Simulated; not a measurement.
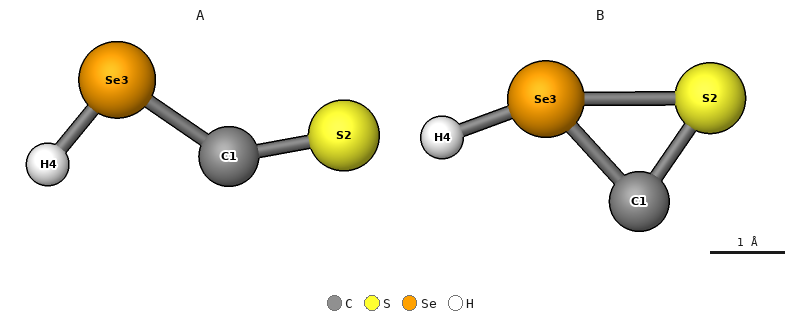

Two geometries of CHSSe (multiplicity 2), drawn at one scale. One is the start of a relaxation, the other its converged end. The picture is a ball-and-stick view, seen face on.

All numbers below come from UKS PBE-D4/def2-SVP. Settings: force threshold 0.03 eV/Å; at most 250 steps.

Question: Which one is relaxed?

Answer: Structure A is the relaxed one. The largest move after the best rigid fit is that of S2, 0.68 Å. Largest moves by element: S 0.68 Å, C 0.63 Å, Se 0.47 Å, H 0.38 Å. Near-neighbour distances that change, for instance: S2–Se3 2.244 → 3.186 Å, C1–S2 1.712 → 1.594 Å, C1–Se3 1.889 → 1.850 Å, Se3–H4 1.510 → 1.493 Å. Bonds break, among them: S2–Se3 (2.24 → 3.19 Å). Among the angles between lasting bonds that change: S2–C1–Se3 76.9° → 135.2°, C1–Se3–H4 112.1° → 94.9°. After 8 geometry steps the energy has fallen by 2.863 eV. The largest force component goes from 3.6 to 0.0044 eV/Å.

The run behind this (4 atoms in its input) took 17 s of wall time on 2 threads of Arm Neoverse V1. The command was `dft run in.yaml --threads 2 --pin off --events-out ev --progress --plain --max-ram 4352MiB`. The host was shared with other jobs. The program was a development build.
